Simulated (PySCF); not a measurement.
**C4H11N2OSi (SMILES [CH2]N(C)[SiH2]NC(C)=O) (doublet): density, localisation and related maps**

| atom | x (Å) | y (Å) | z (Å) |
| --- | --- | --- | --- |
| C | -2.0504 | 1.0920 | -0.0459 |
| N | -1.6968 | -0.2217 | -0.2208 |
| C | -2.7962 | -1.1484 | -0.3037 |
| Si | -0.1057 | -0.7603 | -0.6646 |
| N | 0.9504 | 0.3191 | 0.2190 |
| C | 2.2581 | 0.0354 | 0.0698 |
| C | 3.2351 | 0.8961 | 0.8318 |
| O | 2.5806 | -0.8880 | -0.6521 |
| H | -1.3193 | 1.8531 | -0.2210 |
| H | -3.0877 | 1.3474 | 0.0307 |
| H | -3.5148 | -0.9534 | 0.4942 |
| H | -3.3140 | -1.0563 | -1.2632 |
| H | -2.4299 | -2.1667 | -0.2102 |
| H | 0.0153 | -2.1221 | -0.1636 |
| H | 0.1904 | -0.5965 | -2.0911 |
| H | 0.6633 | 1.0648 | 0.8312 |
| H | 4.2520 | 0.6274 | 0.5612 |
| H | 3.0641 | 1.9473 | 0.6088 |
| H | 3.0958 | 0.7400 | 1.9000 |

Geometry: GFN2-xTB.

The calculation used UKS B3LYP, pcH-1 on C H N O Si, non-relativistic, mean-field spin-orbit, GIAO (PySCF).

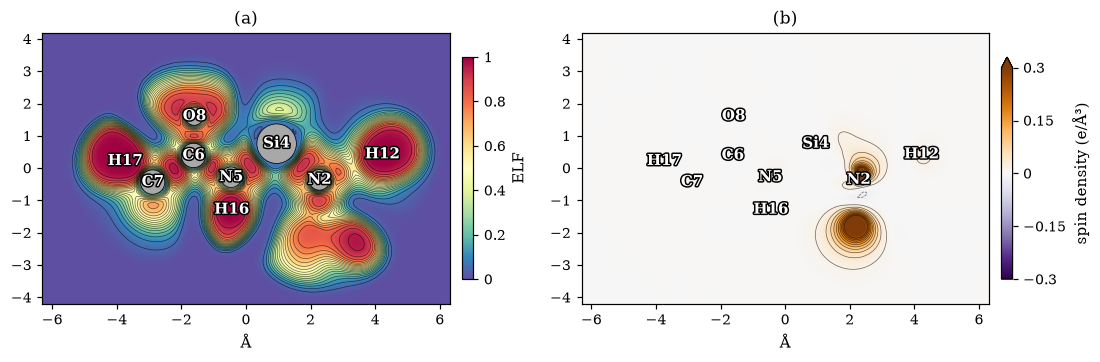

Figure 1. (a) ELF; (b) spin density on the plane of atoms N5, C6 and O8. Grey discs cover the atomic cores in the ELF map.

Q: Interpret the plot.

A:
- Atoms in the plane: N, Si, C, O and H.
- C–O (1.22 Å): the ELF peaks at about 0.85 between the atoms (a short, multiple covalent bond).
- C–N (1.35 Å): the ELF peaks at about 0.90 between the atoms: a covalent bond.
- C–C (1.51 Å): the ELF peaks at about 0.95 between the atoms, as expected for localised, covalent bonding.
- Si–N (1.74 Å): the ELF peaks at about 0.90 between the atoms: a shared but strongly polarised pair.
- N–H (1.01 Å): the ELF climbs to about 1 towards the hydrogen, as it does in any bond to H; a covalent bond by its length.
- The ELF also peaks beside O8, away from the bonds: non-bonding electrons, paired or unpaired.
- The unpaired spin (1 electron) lies mostly on C1 (about 0.6) and N2 (about 0.2), in electrons by Hirshfeld's partition.

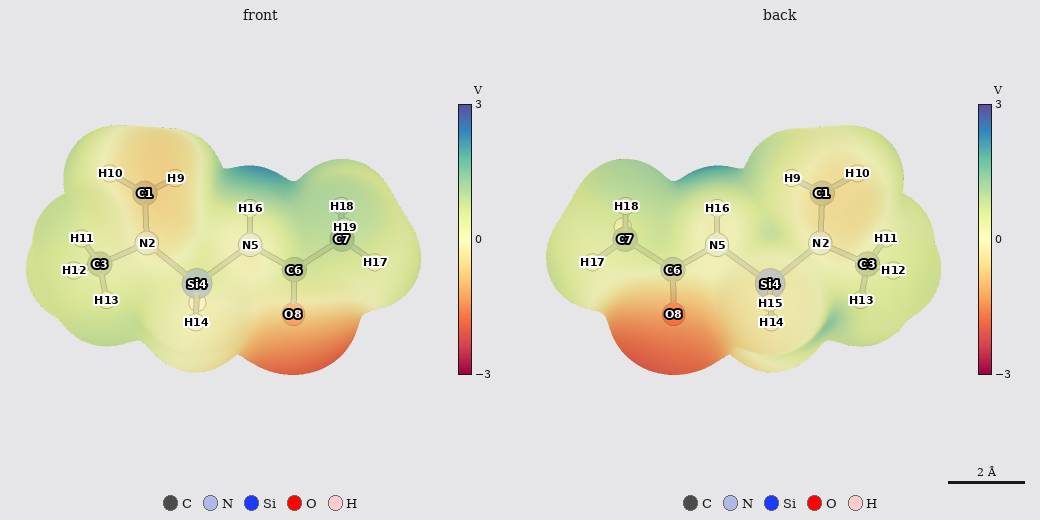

Figure 2. The electrostatic potential painted on the density surface at 0.002 e/bohr³, seen from the front and from behind; the colour scale runs from red (negative) to blue (positive).

Q: Where is the surface potential most negative and most positive?

A: The most negative region (about −2.0 V) lies over O8, the most positive (about +2.1 V) over H16. O8 is a likely acceptor of a hydrogen bond.

Time and hardware: the PySCF run behind this (19 atoms in its input) took 3.1 min on one thread of Arm Neoverse N1, with a peak memory of 1.1 GiB. The host was shared with other jobs, which can slow a run.
